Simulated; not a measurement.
# B2H4F2 (charge +1): geometry relaxation (part 1 of 3)

System: B2H4F2, charge +1, multiplicity 2.
Method: B3LYP/def2-SVP, UKS.

The geometry comes from this level: PBE0-D4/def2-TZVP. Figures and captions count atoms from 1; the log counts them from 0 in places.

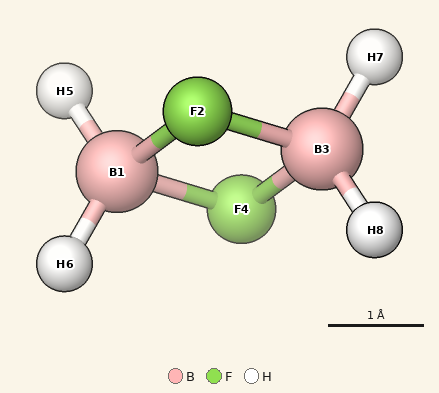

**Figure 1.** The structure as given in the input (ball-and-stick view, seen at a tilt; atoms are numbered from 1 in the order of the input). Bond lengths as drawn: B–F 1.54 Å and B–H 1.19 Å.

### Input
```yaml
crystal:
  periodic: [false, false, false]
  atoms:
    - symbol: B
      position_ang: [-0.488000, 0.947300, -0.293800]
    - symbol: F
      position_ang: [0.637300, 0.536000, 0.670600]
    - symbol: B
      position_ang: [0.488000, -0.947200, 0.293900]
    - symbol: F
      position_ang: [-0.636800, -0.535900, -0.671100]
    - symbol: H
      position_ang: [-0.036000, 1.557300, -1.210300]
    - symbol: H
      position_ang: [-1.440200, 1.308400, 0.322000]
    - symbol: H
      position_ang: [1.440200, -1.309100, -0.321600]
    - symbol: H
      position_ang: [0.035400, -1.556800, 1.210300]
basis:
  gaussian:
    orbitals: def2-SVP
total_charge: 1
magnetization:
  spin_polarized: true
  initial_magnetization: 1
hamiltonian:
  xc: {name: B3LYP}
relax: {}
```

Run as:
```bash
dft run job.yaml --threads 1 --pin off --max-ram 3480MiB --events-out events.jsonl --progress --plain --runs-dir runs
```

### What the program printed
```
The last accepted step is kept in runs//last_step.txt (removed where the run ends without a failure and the disk answers)
Functional definition: B3LYP
  name "B3LYP"
  parameter a0 = 0.2
  parameter ax = 0.72
  parameter ac = 0.81
  exchange = (1 - a0 - ax)*slater_x + ax*b88_x + a0*exact_x
  correlation = (1 - ac)*vwn_rpa_c + ac*lyp_c
832 factors; integrals over basis functions are off by at most 2.0e-4 eV
mean field evaluation 1: about -6831.0712 eV, gradient 4.2e1 eV
mean field evaluation 2: about -6821.9546 eV, gradient 6.9e1 eV
mean field evaluation 4: about -6836.4346 eV, gradient 9.3e-1 eV
mean field evaluation 8: about -6836.4903 eV, gradient 6.5e-2 eV
mean field evaluation 16: about -6836.4903 eV, gradient 2.8e-5 eV
mean field -6836.49030611 eV, -251.2363848099 hartree, gradient 2.8e-5 eV, S^2 0.753151; 0 other end points of the search recorded, 0 dependent functions left out
the calculation of the forces begins
reference -6836.49050959 eV, -251.2363922876 hartree; 16, 15 occupied and 60, 61 virtual orbitals, 832 factors
relax step   1: F+E_penalty+E_count = -6836.49030611 eV  Δ(F+E_penalty+E_count) = +0.000e0 eV  max|allowed force component| = 1.601e0 eV/Å  Δτ_max = 0.0000 Å  (28 SCF iters, accepted)
these checks for a lower state are left out or cut short: starts, cluster_reference, orbital_swaps, neighbouring_geometries, increment
832 factors; integrals over basis functions are off by at most 2.3e-4 eV
mean field -6836.65401070 eV, -251.2424008428 hartree, gradient 2.0e-5 eV, S^2 0.753254; 0 other end points of the search recorded, 0 dependent functions left out
[... from here on the field's lines of each further geometry are left out, up to the last ...]
relax step   2: F+E_penalty+E_count = -6836.65401070 eV  Δ(F+E_penalty+E_count) = -1.637e-1 eV  max|allowed force component| = 9.257e-1 eV/Å  Δτ_max = 0.0698 Å  (32 SCF iters, accepted)
relax step   3: F+E_penalty+E_count = -6836.70239383 eV  Δ(F+E_penalty+E_count) = -4.838e-2 eV  max|allowed force component| = 1.106e-1 eV/Å  Δτ_max = 0.0660 Å  (31 SCF iters, accepted)
relax step   4: F+E_penalty+E_count = -6836.70477955 eV  Δ(F+E_penalty+E_count) = -2.386e-3 eV  max|allowed force component| = 4.740e-2 eV/Å  Δτ_max = 0.0147 Å  (28 SCF iters, accepted)
relax step   5: F+E_penalty+E_count = -6836.70498575 eV  Δ(F+E_penalty+E_count) = -2.062e-4 eV  max|allowed force component| = 6.917e-3 eV/Å  Δτ_max = 0.0036 Å  (25 SCF iters, accepted)
relax step   6: F+E_penalty+E_count = -6836.70498784 eV  Δ(F+E_penalty+E_count) = -2.090e-6 eV  max|allowed force component| = 4.261e-3 eV/Å  Δτ_max = 0.0012 Å  (22 SCF iters, accepted)
relax step   7: F+E_penalty+E_count = -6836.70499032 eV  Δ(F+E_penalty+E_count) = -2.475e-6 eV  max|allowed force component| = 3.219e-3 eV/Å  Δτ_max = 0.0006 Å  (21 SCF iters, accepted)
relax step   8: F+E_penalty+E_count = -6836.70499090 eV  Δ(F+E_penalty+E_count) = -5.801e-7 eV  max|allowed force component| = 3.632e-3 eV/Å  Δτ_max = 0.0001 Å  (21 SCF iters, accepted)
relax step   9: F+E_penalty+E_count = -6836.70499194 eV  Δ(F+E_penalty+E_count) = -1.046e-6 eV  max|allowed force component| = 4.930e-3 eV/Å  Δτ_max = 0.0001 Å  (21 SCF iters, accepted)
relax step  10: F+E_penalty+E_count = -6836.70500320 eV  Δ(F+E_penalty+E_count) = -1.125e-5 eV  max|allowed force component| = 1.021e-2 eV/Å  Δτ_max = 0.0005 Å  (22 SCF iters, accepted)
relax step  11: F+E_penalty+E_count = -6836.70515008 eV  Δ(F+E_penalty+E_count) = -1.469e-4 eV  max|allowed force component| = 3.301e-2 eV/Å  Δτ_max = 0.0022 Å  (26 SCF iters, accepted)
relax step  12: F+E_penalty+E_count = -6836.70754106 eV  Δ(F+E_penalty+E_count) = -2.391e-3 eV  max|allowed force component| = 1.334e-1 eV/Å  Δτ_max = 0.0088 Å  (34 SCF iters, accepted)
relax step  13: F+E_penalty+E_count = -6836.73181322 eV  Δ(F+E_penalty+E_count) = -2.427e-2 eV  max|allowed force component| = 4.650e-1 eV/Å  Δτ_max = 0.0317 Å  (33 SCF iters, accepted)
relax step  14: F+E_penalty+E_count = -6836.92258272 eV  Δ(F+E_penalty+E_count) = -1.908e-1 eV  max|allowed force component| = 1.193e0 eV/Å  Δτ_max = 0.1133 Å  (35 SCF iters, accepted)
relax step  15: F+E_penalty+E_count = -6836.73071220 eV  Δ(F+E_penalty+E_count) = +1.919e-1 eV  max|allowed force component| = 5.074e0 eV/Å  Δτ_max = 0.1951 Å  (35 SCF iters, rejected (line search))
relax step  16: F+E_penalty+E_count = -6837.07688967 eV  Δ(F+E_penalty+E_count) = -1.543e-1 eV  max|allowed force component| = 5.598e-1 eV/Å  Δτ_max = 0.0951 Å  (30 SCF iters, accepted)
relax step  17: F+E_penalty+E_count = -6837.12722068 eV  Δ(F+E_penalty+E_count) = -5.033e-2 eV  max|allowed force component| = 2.706e-1 eV/Å  Δτ_max = 0.0975 Å  (30 SCF iters, accepted)
relax step  18: F+E_penalty+E_count = -6837.13176859 eV  Δ(F+E_penalty+E_count) = -4.548e-3 eV  max|allowed force component| = 9.817e-2 eV/Å  Δτ_max = 0.0186 Å  (32 SCF iters, accepted)
relax step  19: F+E_penalty+E_count = -6837.13269294 eV  Δ(F+E_penalty+E_count) = -9.244e-4 eV  max|allowed force component| = 3.560e-2 eV/Å  Δτ_max = 0.0095 Å  (26 SCF iters, accepted)
relax step  20: F+E_penalty+E_count = -6837.13438831 eV  Δ(F+E_penalty+E_count) = -1.695e-3 eV  max|allowed force component| = 1.040e-1 eV/Å  Δτ_max = 0.0222 Å  (31 SCF iters, accepted)
relax step  21: F+E_penalty+E_count = -6837.13662191 eV  Δ(F+E_penalty+E_count) = -2.234e-3 eV  max|allowed force component| = 2.052e-1 eV/Å  Δτ_max = 0.0253 Å  (31 SCF iters, accepted)
relax step  22: F+E_penalty+E_count = -6837.16676304 eV  Δ(F+E_penalty+E_count) = -3.014e-2 eV  max|allowed force component| = 8.020e-1 eV/Å  Δτ_max = 0.1961 Å  (36 SCF iters, accepted)
relax step  23: F+E_penalty+E_count = -6837.29701972 eV  Δ(F+E_penalty+E_count) = -1.303e-1 eV  max|allowed force component| = 6.060e-1 eV/Å  Δτ_max = 0.1932 Å  (30 SCF iters, accepted)
relax step  24: F+E_penalty+E_count = -6837.41193768 eV  Δ(F+E_penalty+E_count) = -1.149e-1 eV  max|allowed force component| = 5.435e-1 eV/Å  Δτ_max = 0.1905 Å  (30 SCF iters, accepted)
relax step  25: F+E_penalty+E_count = -6837.45330844 eV  Δ(F+E_penalty+E_count) = -4.137e-2 eV  max|allowed force component| = 4.933e-1 eV/Å  Δτ_max = 0.1950 Å  (30 SCF iters, accepted)
relax step  26: F+E_penalty+E_count = -6837.49826019 eV  Δ(F+E_penalty+E_count) = -4.495e-2 eV  max|allowed force component| = 3.147e-1 eV/Å  Δτ_max = 0.1143 Å  (30 SCF iters, accepted)
relax step  27: F+E_penalty+E_count = -6837.51711290 eV  Δ(F+E_penalty+E_count) = -1.885e-2 eV  max|allowed force component| = 2.165e-1 eV/Å  Δτ_max = 0.0982 Å  (28 SCF iters, accepted)
relax step  28: F+E_penalty+E_count = -6837.52666154 eV  Δ(F+E_penalty+E_count) = -9.549e-3 eV  max|allowed force component| = 1.574e-1 eV/Å  Δτ_max = 0.0822 Å  (30 SCF iters, accepted)
relax step  29: F+E_penalty+E_count = -6837.55640446 eV  Δ(F+E_penalty+E_count) = -2.974e-2 eV  max|allowed force component| = 8.983e-2 eV/Å  Δτ_max = 0.1942 Å  (29 SCF iters, accepted)
relax step  30: F+E_penalty+E_count = -6837.55266249 eV  Δ(F+E_penalty+E_count) = +3.742e-3 eV  max|allowed force component| = 5.159e-1 eV/Å  Δτ_max = 0.1956 Å  (29 SCF iters, rejected (line search))
relax step  31: F+E_penalty+E_count = -6837.56857210 eV  Δ(F+E_penalty+E_count) = -1.217e-2 eV  max|allowed force component| = 5.796e-2 eV/Å  Δτ_max = 0.0978 Å  (29 SCF iters, accepted)
relax step  32: F+E_penalty+E_count = -6837.57510173 eV  Δ(F+E_penalty+E_count) = -6.530e-3 eV  max|allowed force component| = 9.453e-2 eV/Å  Δτ_max = 0.1000 Å  (29 SCF iters, accepted)
relax step  33: F+E_penalty+E_count = -6837.57773997 eV  Δ(F+E_penalty+E_count) = -2.638e-3 eV  max|allowed force component| = 4.797e-2 eV/Å  Δτ_max = 0.0662 Å  (30 SCF iters, accepted)
relax step  34: F+E_penalty+E_count = -6837.56541139 eV  Δ(F+E_penalty+E_count) = +1.233e-2 eV  max|allowed force component| = 4.565e-1 eV/Å  Δτ_max = 0.1608 Å  (30 SCF iters, rejected (line search))
relax step  35: F+E_penalty+E_count = -6837.58099983 eV  Δ(F+E_penalty+E_count) = -3.260e-3 eV  max|allowed force component| = 2.260e-2 eV/Å  Δτ_max = 0.0804 Å  (30 SCF iters, accepted)
relax step  36: F+E_penalty+E_count = -6837.58367433 eV  Δ(F+E_penalty+E_count) = -2.674e-3 eV  max|allowed force component| = 6.440e-2 eV/Å  Δτ_max = 0.0965 Å  (29 SCF iters, accepted)
relax step  37: F+E_penalty+E_count = -6837.58427562 eV  Δ(F+E_penalty+E_count) = -6.013e-4 eV  max|allowed force component| = 1.891e-1 eV/Å  Δτ_max = 0.1005 Å  (30 SCF iters, accepted)
relax step  38: F+E_penalty+E_count = -6837.58555935 eV  Δ(F+E_penalty+E_count) = -1.284e-3 eV  max|allowed force component| = 9.943e-2 eV/Å  Δτ_max = 0.0078 Å  (26 SCF iters, accepted)
relax step  39: F+E_penalty+E_count = -6837.58559394 eV  Δ(F+E_penalty+E_count) = -3.459e-5 eV  max|allowed force component| = 9.282e-2 eV/Å  Δτ_max = 0.0040 Å  (24 SCF iters, accepted)
relax step  40: F+E_penalty+E_count = -6837.57567898 eV  Δ(F+E_penalty+E_count) = +9.915e-3 eV  max|allowed force component| = 3.832e-1 eV/Å  Δτ_max = 0.0427 Å  (30 SCF iters, rejected (line search))
relax step  41: F+E_penalty+E_count = -6837.58640049 eV  Δ(F+E_penalty+E_count) = -8.065e-4 eV  max|allowed force component| = 2.043e-2 eV/Å  Δτ_max = 0.0206 Å  (32 SCF iters, accepted)
relax step  42: F+E_penalty+E_count = -6837.58727561 eV  Δ(F+E_penalty+E_count) = -8.751e-4 eV  max|allowed force component| = 3.226e-2 eV/Å  Δτ_max = 0.0560 Å  (31 SCF iters, accepted)
relax step  43: F+E_penalty+E_count = -6837.58774757 eV  Δ(F+E_penalty+E_count) = -4.720e-4 eV  max|allowed force component| = 4.310e-2 eV/Å  Δτ_max = 0.0724 Å  (31 SCF iters, accepted)
relax step  44: F+E_penalty+E_count = -6837.58804058 eV  Δ(F+E_penalty+E_count) = -2.930e-4 eV  max|allowed force component| = 4.069e-2 eV/Å  Δτ_max = 0.0291 Å  (31 SCF iters, accepted)
relax step  45: F+E_penalty+E_count = -6837.58842619 eV  Δ(F+E_penalty+E_count) = -3.856e-4 eV  max|allowed force component| = 4.489e-2 eV/Å  Δτ_max = 0.0677 Å  (29 SCF iters, accepted)
relax step  46: F+E_penalty+E_count = -6837.58548012 eV  Δ(F+E_penalty+E_count) = +2.946e-3 eV  max|allowed force component| = 2.209e-1 eV/Å  Δτ_max = 0.0566 Å  (30 SCF iters, rejected (line search))
relax step  47: F+E_penalty+E_count = -6837.58830273 eV  Δ(F+E_penalty+E_count) = +1.235e-4 eV  max|allowed force component| = 7.218e-2 eV/Å  Δτ_max = 0.0107 Å  (33 SCF iters, rejected (line search))
relax step  48: F+E_penalty+E_count = -6837.58859500 eV  Δ(F+E_penalty+E_count) = -1.688e-4 eV  max|allowed force component| = 2.202e-2 eV/Å  Δτ_max = 0.0052 Å  (25 SCF iters, accepted)
relax step  49: F+E_penalty+E_count = -6837.58867823 eV  Δ(F+E_penalty+E_count) = -8.323e-5 eV  max|allowed force component| = 1.377e-2 eV/Å  Δτ_max = 0.0162 Å  (26 SCF iters, accepted)
relax step  50: F+E_penalty+E_count = -6837.58877634 eV  Δ(F+E_penalty+E_count) = -9.811e-5 eV  max|allowed force component| = 1.782e-2 eV/Å  Δτ_max = 0.0391 Å  (30 SCF iters, accepted)
relax step  51: F+E_penalty+E_count = -6837.58882421 eV  Δ(F+E_penalty+E_count) = -4.787e-5 eV  max|allowed force component| = 3.269e-2 eV/Å  Δτ_max = 0.0426 Å  (30 SCF iters, accepted)
relax step  52: F+E_penalty+E_count = -6837.58875204 eV  Δ(F+E_penalty+E_count) = +7.217e-5 eV  max|allowed force component| = 4.954e-2 eV/Å  Δτ_max = 0.0196 Å  (25 SCF iters, rejected (line search))
relax step  53: F+E_penalty+E_count = -6837.58888089 eV  Δ(F+E_penalty+E_count) = -5.668e-5 eV  max|allowed force component| = 1.070e-2 eV/Å  Δτ_max = 0.0095 Å  (26 SCF iters, accepted)
the calculation of the forces begins
reference -6837.58914191 eV, -251.2767662809 hartree; 16, 15 occupied and 60, 61 virtual orbitals, 832 factors
relax step  54: F+E_penalty+E_count = -6837.58892634 eV  Δ(F+E_penalty+E_count) = -4.545e-5 eV  max|allowed force component| = 7.159e-3 eV/Å  Δτ_max = 0.0276 Å  (32 SCF iters, accepted)
```

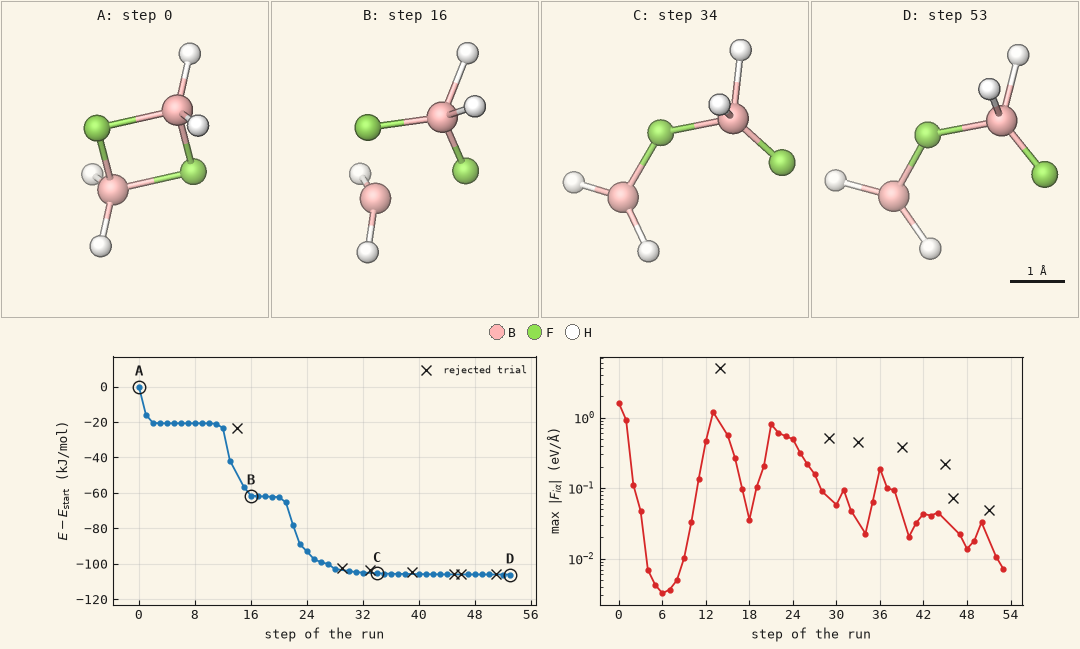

**Figure 2.** Frames of the relaxation (ball-and-stick view, seen at a tilt) above the curves, on which the letters mark them (the first geometry is step 0 here and step 1 in the log).

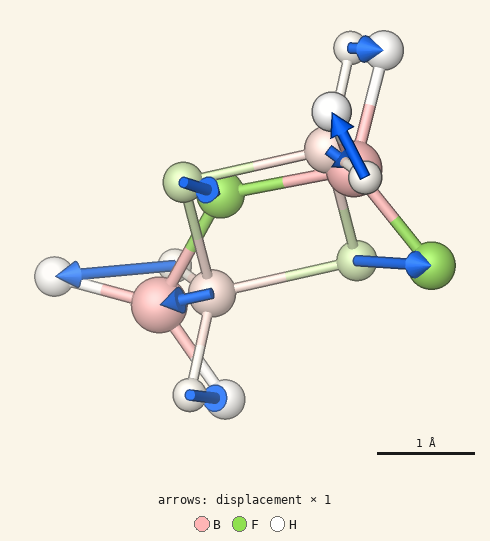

**Figure 3.** Start (faint) and end (solid) with the displacements as blue arrows, at true length (ball-and-stick view, seen at a tilt). The two geometries are laid on each other by the best rigid fit. Over 53 geometry steps the energy falls by 106.0 kJ/mol. The largest force component goes from 1.6 to 0.0072 eV/Å. The line search rejected the trial steps at points 14, 29, 33, 39, 45, 46, 51 (counted from 0) and went back. The atom that moves furthest after the best rigid fit is H5 (1.33 Å). By element the largest moves are H 1.33 Å, F 1.13 Å, B 0.60 Å. Among the contacts that change: B1–F4 1.538 → 3.077 Å, B3–F4 1.538 → 1.288 Å, B3–H7 1.190 → 1.282 Å, B1–F2 1.538 → 1.464 Å. Bonds break: B1–F4 (1.54 → 3.08 Å). Among the angles that change: H7–B3–H8 123.1° → 76.7°, B1–F2–B3 91.9° → 135.3°, F2–B3–F4 88.1° → 111.7°. (Atoms are counted from 1 in the order of the input.)

```
832 factors; integrals over basis functions are off by at most 5.8e-4 eV
mean field -6837.58892634 eV, -251.2767583588 hartree, gradient 1.2e-5 eV, S^2 0.753277; 1 other end points of the search recorded, 0 dependent functions left out
the calculation of the forces begins
reference -6837.58914191 eV, -251.2767662809 hartree; 16, 15 occupied and 60, 61 virtual orbitals, 832 factors
Total energy: -6837.58914191 eV, -251.2767662809 hartree
Atom 0 at    -0.453483     1.538888    -0.316504 Å, force    -0.004434    -0.003051    -0.004103 eV/Å
Atom 1 at     0.422896     0.418288     0.029250 Å, force     0.005432     0.003082     0.002555 eV/Å
Atom 2 at     0.241949    -1.115210     0.195464 Å, force    -0.003901    -0.005216     0.007159 eV/Å
Atom 3 at    -0.942130    -1.494375    -0.139302 Å, force     0.005322     0.000734     0.000029 eV/Å
Atom 4 at     0.159849     2.555504    -0.354017 Å, force    -0.002195     0.000548     0.000817 eV/Å
Atom 5 at    -1.585356     1.216154    -0.486550 Å, force     0.004250     0.002238     0.001294 eV/Å
Atom 6 at     1.325422    -1.666686    -0.212514 Å, force    -0.001908    -0.000692    -0.000823 eV/Å
Atom 7 at     0.830753    -1.452563     1.284172 Å, force    -0.002565     0.002356    -0.006927 eV/Å
Dipole moment:     0.398733     0.208585     0.122303 e Å
```

### Trajectory as extended XYZ (Å, eV, eV/Å), 54 frames, from step=1 to step=54
```
8
Properties=species:S:1:pos:R:3:forces:R:3 step=1 energy=-6836.49031
B    -0.4880    0.9473   -0.2938    0.8259  -1.6006   0.4934
F     0.6373    0.5360    0.6706   -0.5542  -0.4651  -0.5810
B     0.4880   -0.9472    0.2939   -0.8222   1.6012  -0.5001
F    -0.6368   -0.5359   -0.6711    0.5526   0.4648   0.5843
H    -0.0360    1.5573   -1.2103    0.0917   0.7762  -0.7066
H    -1.4402    1.3084    0.3220   -0.8094   0.6169   0.2763
H     1.4402   -1.3091   -0.3216    0.8081  -0.6168  -0.2746
H     0.0354   -1.5568    1.2103   -0.0925  -0.7767   0.7083
8
Properties=species:S:1:pos:R:3:forces:R:3 step=2 energy=-6836.65401
B    -0.4904    0.9519   -0.2953    0.4759  -0.9257   0.2880
F     0.6257    0.5265    0.6590   -0.2751  -0.2315  -0.2912
B     0.4904   -0.9518    0.2952   -0.4783   0.9257  -0.2874
F    -0.6259   -0.5265   -0.6590    0.2773   0.2317   0.2903
H    -0.0680    1.6163   -1.2270   -0.0593   0.2807  -0.1678
H    -1.4692    1.3685    0.3016   -0.2155   0.2535   0.0022
H     1.4693   -1.3686   -0.3016    0.2153  -0.2531  -0.0022
H     0.0679   -1.6163    1.2270    0.0597  -0.2813   0.1681
```

Run time: the run behind this (8 atoms in its input) took 3.4 min of wall time on one thread of Arm Neoverse V1. The host was shared, and the program was a development build.
